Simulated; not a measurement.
# 6 H2O + 1 Li + 1 OH in a periodic box: molecular dynamics

Purpose: to see how the packed molecules move, order and perhaps react. The start is relaxed first. Runs: 300 steps of 0.75 fs under a Langevin thermostat at 500 K; 400 steps of 0.75 fs at constant energy, with velocities drawn for 500 K. The molecules were packed at random to 1.224 g/cm³.

All numbers below are computed with an electronic-structure code (DFT PBE+D3(BJ), plane waves, PAW, scalar-relativistic, no spin polarisation).

**1. Starting point**

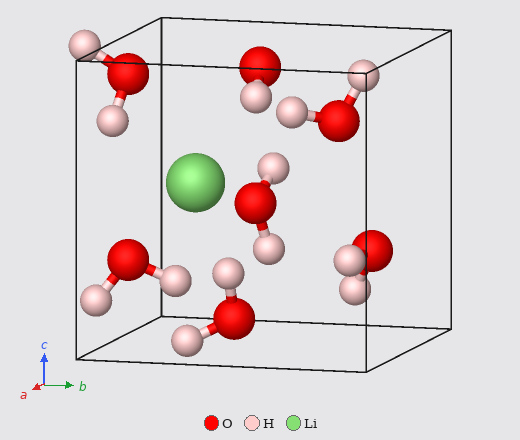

The starting structure, seen slightly off an axis (oxygen red, hydrogen pink, lithium green). Each atom of the cell is drawn once.

Its coordinates follow in the input file.

**2. Relaxing the start**

Input file input.yaml:

```yaml
crystal:
  lattice:
    - [5.637839, 0.0, 0.0]
    - [0.0, 5.637839, 0.0]
    - [0.0, 0.0, 5.637839]
  atoms:
    - { symbol: O, position: [0.1775512, 0.2889698, 0.0137755] }
    - { symbol: H, position: [0.2403556, 0.1455188, -0.0568765] }
    - { symbol: H, position: [0.2395119, 0.2869586, 0.1739976] }
    - { symbol: O, position: [0.8490142, 0.1208361, 0.3007023] }
    - { symbol: H, position: [0.8042682, 0.270999, 0.2302523] }
    - { symbol: H, position: [0.8858053, 0.0209769, 0.1658363] }
    - { symbol: O, position: [0.3037578, 0.6866909, 0.7104304] }
    - { symbol: H, position: [0.4090676, 0.5566817, 0.7494399] }
    - { symbol: H, position: [0.2746567, 0.7633379, 0.8614028] }
    - { symbol: O, position: [0.8170847, 0.5505416, 0.5042212] }
    - { symbol: H, position: [0.7614324, 0.5803257, 0.34444] }
    - { symbol: H, position: [0.6769978, 0.571071, 0.6015274] }
    - { symbol: O, position: [0.2480925, 0.7851207, 0.272109] }
    - { symbol: H, position: [0.1859717, 0.7083803, 0.1315167] }
    - { symbol: H, position: [0.4174407, 0.757672, 0.2630507] }
    - { symbol: O, position: [0.6267881, 1.0555088, 0.8876906] }
    - { symbol: H, position: [0.7140147, 1.0274719, 0.7423644] }
    - { symbol: H, position: [0.653189, 0.9131322, 0.9801361] }
    - { symbol: Li, position: [0.4511688, 0.236224, 0.5064941] }
    - { symbol: O, position: [0.7870163, 0.5578506, 0.95479] }
    - { symbol: H, position: [0.9396718, 0.588466, 0.877868] }
basis:
  ecutwfc: 420.0
kpoints:
  mp_grid: { grid: [1, 1, 1] }
hamiltonian:
  xc: pbe
  dispersion: d3bj
scf:
  occupations: { method: fermi_dirac, width: 0.02 }
  lower_state_search: "off"
relax:
  f_tol: 0.3
  max_steps: 15
  adjacent_minimum: "off"
```

Launch:

```bash
$ dft run input.yaml --threads 1 --pin off --max-ram 3072MiB --backend cpu --events-out ev --progress --plain --runs-dir out
```

The log of the run (excerpt; [...] marks lines left out):

```text
Warning: RAYON_NUM_THREADS=1 ignored (pool sized by the plan → 1); use --threads N
[...]
Pseudopotentials: kind: paw
Pseudopotential: O, paw, valence charge 6, recommended cutoff 420 eV (normal), O.paw
Pseudopotential: H, paw, valence charge 1, recommended cutoff 420 eV (normal), H.paw
Pseudopotential: Li, paw, valence charge 3, recommended cutoff 420 eV (normal), Li.paw
Functional definition: PBE
[...]
Crystal: 21 atoms, lattice volume = 179.200 Å³
Basis set: ecut = 420 eV, 3431 PW (Γ), exchange–correlation on 80×80×80 points (8 copies of the dense FFT grid, shifted against one another)
Bands: 50, of which v1, the nominal top of the filled ones, is band 29 counted from 1 (28 counted from 0)
Symmetry: 1 space group operations
Space group: P1 (ITA 1), of the structure as read, at distance tolerance 5.6e-5 Å
k-points: 1
[...]
SCF iter   1: F=—  HF=-4381.927608 eV  |F-HF|=—  |Δ(HF+E_count)|=         —  Δρ=1.01e-2  dr2=2.27e-1  ethr=1.77e-3  ⟨swp⟩=6.0  Hψ=237  notcnv=0  defer=6
[...]
relax step   1: F+E_penalty+E_count = -4381.86361579 eV  Δ(F+E_penalty+E_count) = +0.000e0 eV  max|allowed force component| = 1.456e0 eV/Å  Δτ_max = 0.0000 Å  (7 SCF iters, dr2 threshold 1.00e-4 eV, accepted)
[...]
relax step   4: F+E_penalty+E_count = -4385.35651509 eV  Δ(F+E_penalty+E_count) = -1.164e0 eV  max|allowed force component| = 1.959e0 eV/Å  Δτ_max = 0.1965 Å  (7 SCF iters, dr2 threshold 1.00e-4 eV, accepted)
[...]
relax step   5: F+E_penalty+E_count = -4386.26538647 eV  Δ(F+E_penalty+E_count) = -9.089e-1 eV  max|allowed force component| = 1.570e0 eV/Å  Δτ_max = 0.1949 Å  (7 SCF iters, dr2 threshold 1.00e-4 eV, accepted)
```

**3. More of the same log: start relaxed**

Output, continued:

```text
preconditioner: auto → Resta (q_TF=auto, 2.261 Å⁻¹)  ε∞=2.4  [insulator: Δε(μ)=3.606 eV  Ē_g=17.713 eV  σ=0.020 eV  W_gap=1.00  n_scr=32 (ndim 8)  ℏωp=20.8 eV  f_vac=0.172  D(μ)=0.00/eV (n_scr^D=0)  ε∞_Penn≈2.4]
relax step   6: F+E_penalty+E_count = -4386.80400898 eV  Δ(F+E_penalty+E_count) = -5.386e-1 eV  max|allowed force component| = 1.557e0 eV/Å  Δτ_max = 0.1975 Å  (7 SCF iters, dr2 threshold 1.00e-4 eV, accepted)
preconditioner: auto → Resta (q_TF=auto, 2.261 Å⁻¹)  ε∞=2.4  [insulator: Δε(μ)=3.794 eV  Ē_g=17.729 eV  σ=0.020 eV  W_gap=1.00  n_scr=32 (ndim 8)  ℏωp=20.8 eV  f_vac=0.176  D(μ)=0.00/eV (n_scr^D=0)  ε∞_Penn≈2.4]
relax step   7: F+E_penalty+E_count = -4387.13527454 eV  Δ(F+E_penalty+E_count) = -3.313e-1 eV  max|allowed force component| = 1.641e0 eV/Å  Δτ_max = 0.1936 Å  (7 SCF iters, dr2 threshold 1.00e-4 eV, accepted)
preconditioner: auto → Resta (q_TF=auto, 2.261 Å⁻¹)  ε∞=2.4  [insulator: Δε(μ)=3.881 eV  Ē_g=17.833 eV  σ=0.020 eV  W_gap=1.00  n_scr=32 (ndim 8)  ℏωp=20.8 eV  f_vac=0.177  D(μ)=0.00/eV (n_scr^D=0)  ε∞_Penn≈2.4]
relax step   8: F+E_penalty+E_count = -4387.35325149 eV  Δ(F+E_penalty+E_count) = -2.180e-1 eV  max|allowed force component| = 1.273e0 eV/Å  Δτ_max = 0.2000 Å  (7 SCF iters, dr2 threshold 1.00e-4 eV, accepted)
preconditioner: auto → Resta (q_TF=auto, 2.261 Å⁻¹)  ε∞=2.3  [insulator: Δε(μ)=3.956 eV  Ē_g=17.950 eV  σ=0.020 eV  W_gap=1.00  n_scr=32 (ndim 8)  ℏωp=20.8 eV  f_vac=0.180  D(μ)=0.00/eV (n_scr^D=0)  ε∞_Penn≈2.3]
relax step   9: F+E_penalty+E_count = -4387.60154850 eV  Δ(F+E_penalty+E_count) = -2.483e-1 eV  max|allowed force component| = 8.928e-1 eV/Å  Δτ_max = 0.1902 Å  (6 SCF iters, dr2 threshold 1.00e-4 eV, accepted)
preconditioner: auto → Resta (q_TF=auto, 2.261 Å⁻¹)  ε∞=2.3  [insulator: Δε(μ)=4.056 eV  Ē_g=18.023 eV  σ=0.020 eV  W_gap=1.00  n_scr=32 (ndim 8)  ℏωp=20.8 eV  f_vac=0.187  D(μ)=0.00/eV (n_scr^D=0)  ε∞_Penn≈2.3]
relax step  10: F+E_penalty+E_count = -4387.84655336 eV  Δ(F+E_penalty+E_count) = -2.450e-1 eV  max|allowed force component| = 7.087e-1 eV/Å  Δτ_max = 0.1948 Å  (7 SCF iters, dr2 threshold 1.00e-4 eV, accepted)
preconditioner: auto → Resta (q_TF=auto, 2.261 Å⁻¹)  ε∞=2.3  [insulator: Δε(μ)=4.155 eV  Ē_g=18.056 eV  σ=0.020 eV  W_gap=1.00  n_scr=32 (ndim 8)  ℏωp=20.8 eV  f_vac=0.193  D(μ)=0.00/eV (n_scr^D=0)  ε∞_Penn≈2.3]
relax step  11: F+E_penalty+E_count = -4388.06251789 eV  Δ(F+E_penalty+E_count) = -2.160e-1 eV  max|allowed force component| = 6.766e-1 eV/Å  Δτ_max = 0.1953 Å  (7 SCF iters, dr2 threshold 1.00e-4 eV, accepted)
preconditioner: auto → Resta (q_TF=auto, 2.261 Å⁻¹)  ε∞=2.3  [insulator: Δε(μ)=4.269 eV  Ē_g=18.094 eV  σ=0.020 eV  W_gap=1.00  n_scr=32 (ndim 8)  ℏωp=20.8 eV  f_vac=0.196  D(μ)=0.00/eV (n_scr^D=0)  ε∞_Penn≈2.3]
relax step  12: F+E_penalty+E_count = -4388.24484923 eV  Δ(F+E_penalty+E_count) = -1.823e-1 eV  max|allowed force component| = 6.125e-1 eV/Å  Δτ_max = 0.1930 Å  (7 SCF iters, dr2 threshold 1.00e-4 eV, accepted)
preconditioner: auto → Resta (q_TF=auto, 2.261 Å⁻¹)  ε∞=2.3  [insulator: Δε(μ)=4.362 eV  Ē_g=18.103 eV  σ=0.020 eV  W_gap=1.00  n_scr=32 (ndim 8)  ℏωp=20.8 eV  f_vac=0.195  D(μ)=0.00/eV (n_scr^D=0)  ε∞_Penn≈2.3]
relax step  13: F+E_penalty+E_count = -4388.37428628 eV  Δ(F+E_penalty+E_count) = -1.294e-1 eV  max|allowed force component| = 4.499e-1 eV/Å  Δτ_max = 0.2000 Å  (7 SCF iters, dr2 threshold 1.00e-4 eV, accepted)
preconditioner: auto → Resta (q_TF=auto, 2.261 Å⁻¹)  ε∞=2.3  [insulator: Δε(μ)=4.468 eV  Ē_g=18.100 eV  σ=0.020 eV  W_gap=1.00  n_scr=32 (ndim 8)  ℏωp=20.8 eV  f_vac=0.197  D(μ)=0.00/eV (n_scr^D=0)  ε∞_Penn≈2.3]
relax step  14: F+E_penalty+E_count = -4388.43696058 eV  Δ(F+E_penalty+E_count) = -6.267e-2 eV  max|allowed force component| = 3.841e-1 eV/Å  Δτ_max = 0.1940 Å  (6 SCF iters, dr2 threshold 1.00e-4 eV, accepted)
preconditioner: auto → Resta (q_TF=auto, 2.261 Å⁻¹)  ε∞=2.3  [insulator: Δε(μ)=4.426 eV  Ē_g=18.145 eV  σ=0.020 eV  W_gap=1.00  n_scr=32 (ndim 8)  ℏωp=20.8 eV  f_vac=0.187  D(μ)=0.00/eV (n_scr^D=0)  ε∞_Penn≈2.3]
relax step  15: F+E_penalty+E_count = -4388.47568534 eV  Δ(F+E_penalty+E_count) = -3.872e-2 eV  max|allowed force component| = 1.454e-1 eV/Å  Δτ_max = 0.2000 Å  (8 SCF iters, accepted)
Free energy (F): -4388.475685 eV
Harris-Foulkes:  -4388.475685 eV  (|F-HF|=2.05e-8)
Internal energy: -4388.475685 eV  (E = F + TS)
E sigma→0 (E₀):  -4388.475685 eV
Fermi energy:    0.838253 eV
--- Per-component energies (eV) ---
  E_band       = -561.530240
  E_kinetic    = 1432.021724
  E_local      = -4143.208301  (includes V_loc(G=0)·N_el)
[...]
  E_nonlocal   = 326.204788
  E_hartree    = 1459.537431
  E_xc         = -640.834191
  E_vxc        = -819.165573  (∫ρ·V_xc dr)
  E_paw        = -1138.952080  (= ΣΔE_a)
  E_vpaw       = -276.465575  (= ΣTr[D̂ρ^β])
  E_aug_tail   = 0.002332  (compensation charges beyond the density's cutoff)
  E_ewald      = -1682.229588
  E_disp       = -1.017799  (pairwise vdW)
  E_smearing   = -0.000000  (= −TS)
  E_closure    = -0.000000  (closes the sum)
  Σ components = -4388.475685   (vs F -4388.475685, Δ=0.00e0)
--- Forces (eV/Å), atoms counted from 1 ---
  atom   1  O     -0.01842537    -0.01429804    -0.00754524
  atom   2  H      0.02990488    -0.04387509     0.00425250
  atom   3  H      0.12174916    -0.01965030     0.02505138
  atom   4  O     -0.04968873    -0.00191744    -0.05666033
  atom   5  H      0.01012031    -0.04186026     0.03669573
  atom   6  H     -0.02237963     0.04182008    -0.02486607
  atom   7  O     -0.00156969    -0.05850099     0.04751890
  atom   8  H     -0.04774572     0.07669576    -0.04520537
  atom   9  H     -0.01229460    -0.02694887    -0.00831884
  atom  10  O      0.01748618    -0.00311159     0.01035549
  atom  11  H     -0.04752939     0.03309991     0.00867945
  atom  12  H     -0.00018103     0.01806787    -0.02707126
  atom  13  O     -0.04817460     0.00606082    -0.00890043
  atom  14  H      0.02402161     0.02775813     0.01452730
  atom  15  H      0.02538248    -0.04045644    -0.05719094
  atom  16  O     -0.00245253     0.01081226     0.03883652
  atom  17  H      0.04555290     0.01504890    -0.02358777
  atom  18  H     -0.06935314     0.05332370     0.03411137
  atom  19  Li    -0.02214718     0.07851261     0.02569894
  atom  20  O      0.12181381    -0.14541289    -0.07216672
  atom  21  H     -0.05421277     0.03480191     0.08579429
  max |Σ_I F_I| component: 1.23e-4 eV/Å
--- Relaxed structure (15 steps of the walk, 15 accepted, 0 SCFs on fresh bases) ---
  F+E_penalty+E_count = -4388.47568534 eV   max|allowed force component| = 1.454e-1 eV/Å
  atoms:
    - { symbol: O, position: [0.243562173533376, 0.26164527054316983, -0.05761057520942343] }
    - { symbol: H, position: [0.4054089166967936, 0.20764241775139947, -0.09704320252214987] }
    - { symbol: H, position: [0.21293747538756672, 0.1885074679131976, 0.0970591792528054] }
    - { symbol: O, position: [0.9154154651357967, 0.0968992930485986, 0.31065281304902337] }
    - { symbol: H, position: [0.8784528943855594, 0.2214404411635776, 0.19755716621088712] }
    - { symbol: H, position: [0.8914299347988365, -0.05774651453495005, 0.22022597500828212] }
    - { symbol: O, position: [0.20528416298010957, 0.6703491897039887, 0.698380619818006] }
    - { symbol: H, position: [0.20882793833973234, 0.5313921545217227, 0.8071737023564994] }
    - { symbol: H, position: [0.23419941519668439, 0.8075454171790414, 0.7992576478360481] }
    - { symbol: O, position: [0.5872158905201507, 0.4446248224823216, 0.47300921880125635] }
    - { symbol: H, position: [0.6646447914269467, 0.5421922310112611, 0.3491649761346774] }
    - { symbol: H, position: [0.46867737438026397, 0.5453785790946905, 0.5518842036583431] }
    - { symbol: O, position: [0.3867554186539495, 0.9043685853555065, 0.27900822986946683] }
    - { symbol: H, position: [0.2763896020505861, 0.8071402956350103, 0.36968038825434274] }
    - { symbol: H, position: [0.49797774829060504, 0.7959103621747741, 0.19369241831273254] }
    - { symbol: O, position: [0.667962400518292, 1.0468217809164175, 0.7966523717496257] }
    - { symbol: H, position: [0.8202926011141253, 1.1273261878341747, 0.7832598881442977] }
    - { symbol: H, position: [0.7036008089659896, 0.9012914442431653, 0.9066085195010881] }
    - { symbol: Li, position: [0.598785837752764, 0.10436976610370705, 0.4668323806574586] }
    - { symbol: O, position: [0.760685401590726, 0.7177699299649294, 1.089978997090132] }
    - { symbol: H, position: [0.8343507482811475, 0.6078653778942981, 0.9797438820266012] }
```

Run time: 17 s. Hardware: 1 thread of Arm Neoverse V2, shared host; peak memory 0.31 GiB.

Step by step:

```tsv
step	energy from step 1 (eV/cell)	largest force component (eV/Å)
1	0.0000	1.4565
2	-1.2599	1.8329
3	-2.3288	2.8081
4	-3.4929	1.9586
5	-4.4018	1.5699
6	-4.9404	1.5568
7	-5.2717	1.6413
8	-5.4896	1.2732
9	-5.7379	0.8928
10	-5.9829	0.7087
11	-6.1989	0.6766
12	-6.3812	0.6125
13	-6.5107	0.4499
14	-6.5733	0.3841
15	-6.6121	0.1454
```

Step 1 is the start.

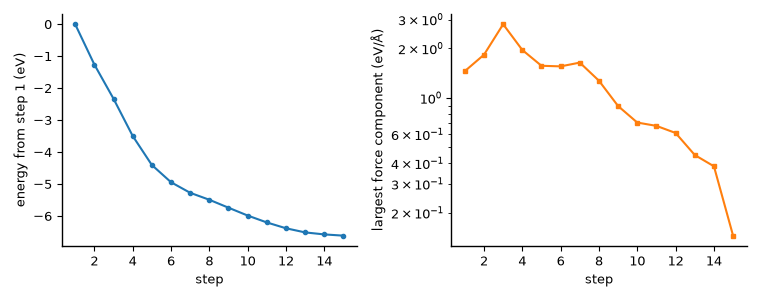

Energy and largest force along the relaxation.

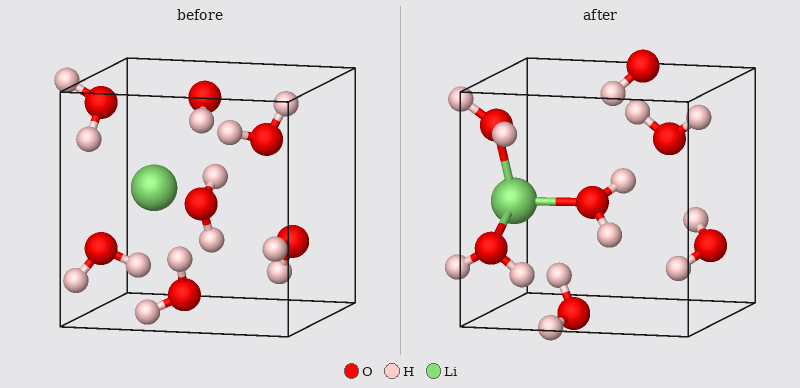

Before and after, at one scale. Each atom of the cell is drawn once.

Largest move: H14, 1.54 Å.

**4. Run 1**

300 steps of 0.75 fs under a Langevin thermostat at 500 K, from the relaxed start.

Input file input.yaml:

```yaml
crystal:
  lattice:
    - [5.637839, 0.0, 0.0]
    - [0.0, 5.637839, 0.0]
    - [0.0, 0.0, 5.637839]
  atoms:
    - { symbol: O, position: [0.24356217, 0.26164527, -0.05761058] }
    - { symbol: H, position: [0.40540892, 0.20764242, -0.0970432] }
    - { symbol: H, position: [0.21293748, 0.18850747, 0.09705918] }
    - { symbol: O, position: [0.91541547, 0.09689929, 0.31065281] }
    - { symbol: H, position: [0.87845289, 0.22144044, 0.19755717] }
    - { symbol: H, position: [0.89142993, -0.05774651, 0.22022598] }
    - { symbol: O, position: [0.20528416, 0.67034919, 0.69838062] }
    - { symbol: H, position: [0.20882794, 0.53139215, 0.8071737] }
    - { symbol: H, position: [0.23419942, 0.80754542, 0.79925765] }
    - { symbol: O, position: [0.58721589, 0.44462482, 0.47300922] }
    - { symbol: H, position: [0.66464479, 0.54219223, 0.34916498] }
    - { symbol: H, position: [0.46867737, 0.54537858, 0.5518842] }
    - { symbol: O, position: [0.38675542, 0.90436859, 0.27900823] }
    - { symbol: H, position: [0.2763896, 0.8071403, 0.36968039] }
    - { symbol: H, position: [0.49797775, 0.79591036, 0.19369242] }
    - { symbol: O, position: [0.6679624, 1.04682178, 0.79665237] }
    - { symbol: H, position: [0.8202926, 1.12732619, 0.78325989] }
    - { symbol: H, position: [0.70360081, 0.90129144, 0.90660852] }
    - { symbol: Li, position: [0.59878584, 0.10436977, 0.46683238] }
    - { symbol: O, position: [0.7606854, 0.71776993, 1.089979] }
    - { symbol: H, position: [0.83435075, 0.60786538, 0.97974388] }
basis:
  ecutwfc: 420.0
kpoints:
  mp_grid: { grid: [1, 1, 1] }
hamiltonian:
  xc: pbe
  dispersion: d3bj
scf:
  occupations: { method: fermi_dirac, width: 0.02 }
  lower_state_search: "off"
md:
  timestep: 0.75
  n_steps: 300
  ensemble: nvt_langevin
  temperature: 500.0
  initial_velocities: maxwell_boltzmann
  seed: 491934
  friction: 0.02
```

Launch:

```bash
$ dft run input.yaml --threads 1 --pin off --max-ram 3072MiB --backend cpu --events-out ev --progress --plain --runs-dir out
```

The log of the run (excerpt; [...] marks lines left out):

```text
Warning: md: disabling space-group detection — thermal motion breaks the input geometry's symmetry, so no spatial operation reduces the k-mesh or symmetrises the density; time reversal is kept, so that k and −k are solved as one point where they differ and the mesh holds both, and exact [...]
Warning: RAYON_NUM_THREADS=1 ignored (pool sized by the plan → 1); use --threads N
[...]
[... 3 set-up lines as earlier in the session ...]
[...]
md step     4: t =     3.00 fs  T =   313.7 K  F+E_penalty+E_count = -4388.07395858 eV  E_kin = 0.851620 eV  (8 SCF iters, 3 dispersion substeps)
[...]
md step     8: t =     6.00 fs  T =   219.1 K  F+E_penalty+E_count = -4387.85424088 eV  E_kin = 0.594616 eV  (7 SCF iters, 3 dispersion substeps)
[...]
md step    12: t =     9.00 fs  T =   294.7 K  F+E_penalty+E_count = -4387.99414365 eV  E_kin = 0.799921 eV  (6 SCF iters, 3 dispersion substeps)
[...]
md step    15: t =    11.25 fs  T =   204.8 K  F+E_penalty+E_count = -4387.74844624 eV  E_kin = 0.555939 eV  (7 SCF iters, 3 dispersion substeps)
md step    16: t =    12.00 fs  T =   217.5 K  F+E_penalty+E_count = -4387.81527126 eV  E_kin = 0.590365 eV  (7 SCF iters, 3 dispersion substeps)
```

**5. The output, continued: dynamics from the start**

The log, continued (excerpt; [...] marks lines left out):

```text
md step    17: t =    12.75 fs  T =   248.8 K  F+E_penalty+E_count = -4387.91679142 eV  E_kin = 0.675392 eV  (6 SCF iters, 3 dispersion substeps)
[...]
md step    31: t =    23.25 fs  T =   326.7 K  F+E_penalty+E_count = -4387.91886302 eV  E_kin = 0.886937 eV  (7 SCF iters, 3 dispersion substeps)
[...]
md step    45: t =    33.75 fs  T =   285.7 K  F+E_penalty+E_count = -4387.55733088 eV  E_kin = 0.775600 eV  (7 SCF iters, 3 dispersion substeps)
[...]
  atom   3  H      0.40162613     0.18053112     0.23180196
  atom   4  O      0.66883171     1.27918585     0.82840006
  atom   5  H      0.73446493    -1.60311580    -0.70323918
  atom   6  H     -1.35592443     0.02572510    -0.31975552
  atom   7  O      0.61254387     0.26274042     0.34729345
  atom   8  H     -0.90719014    -0.14207132    -0.99744484
[...]
--- MD trajectory: 300 steps, t = 0.0 → 225.0 fs ---
  final state: T = 463.0 K   F+E_penalty+E_count = -4387.07837572 eV   E_kin = 1.256831 eV
```

It took 4 min on 1 thread of Arm Neoverse V2, shared host; peak memory 0.31 GiB.

[end of part 1 of 3]
